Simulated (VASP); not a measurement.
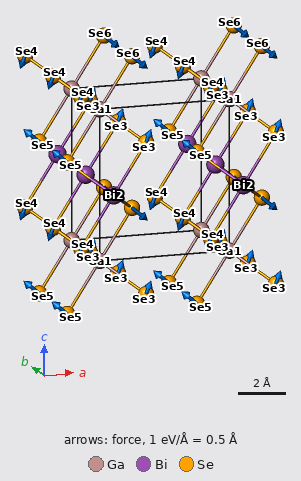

Starting geometry of crystalline GaBiSe$_{4}$ (a generated structure, set up in P2/m) with the computed forces as blue arrows. Style: ball-and-stick. Shown: the cell of the calculation, slightly off an axis.

The run lets cell and atoms move.

Level of theory: Kohn-Sham DFT of a periodic cell, PBE, VASP PAW PBE potentials, recommended in VASP 6.6.1.

Input
```
ALGO = Fast
EDIFF = 1E-4
EDIFFG = -0.08
ENCUT = 520
GGA = PE
IBRION = 2
ISIF = 3
ISMEAR = 0
LASPH = T
LCHARG = F
LREAL = F
LWAVE = F
NELM = 60
NSW = 24
PREC = Normal
SIGMA = 0.15
```

Launched with:
```bash
cat potpaw_PBE.64/Ga_d/POTCAR potpaw_PBE.64/Bi_d/POTCAR potpaw_PBE.64/Se/POTCAR > POTCAR
mpirun -np 1 vasp_std > vasp.out
```

Q: Is this structure relaxed? If not, where do the atoms go?

A: It isn't relaxed: the largest force vector, on Se atoms, is 1.89 eV/Å. The atoms end up moving mostly along the starting forces (cosine between the two patterns 0.92). The energy falls by 0.658 eV per cell of the calculation in 11 geometry steps. Largest force component: 1.4 eV/Å at the start, 0.06 eV/Å at the end. The pressure goes from 4.60 to 0.12 GPa. The largest moves relative to the cell, 0.21 Å, are those of Se5 and Se6. Se5 goes along [−1 0 2]. Bi and Ga stay in place. The volume changes by +2.8 %, with a 5.900 → 6.173 Å (+4.6 %), b 3.900 → 3.961 Å (+1.6 %), c 6.750 → 6.532 Å (−3.2 %), β 90.0° → 89.3°. Near-neighbour distances that change, for instance: Bi2–Se5 2.692 → 2.867 Å, Bi2–Se3 2.688 → 2.848 Å, Ga1–Se5 2.688 → 2.600 Å, Ga1–Se3 2.692 → 2.656 Å. Bond angles that change, for instance: Se3–Ga1–Se5 87.2° → 96.6°, Se3–Ga1–Se6 92.8° → 83.4°, Bi2–Se6–Bi2 92.8° → 87.4°. The space group stays P2/m (No. 10). It ran on 1 thread of Intel(R) Xeon(R) 6975P-C (Granite Rapids) (shared host).

Limits of the set-up: without a dispersion correction the spacing of layers or molecules that only dispersion holds together is unreliable.

Timing: the PBE cell relaxation behind this (6 atoms in its input) took 3 min on one MPI rank of Intel Xeon 6975P-C (Granite Rapids). The machine was shared with other jobs, which can slow a run.
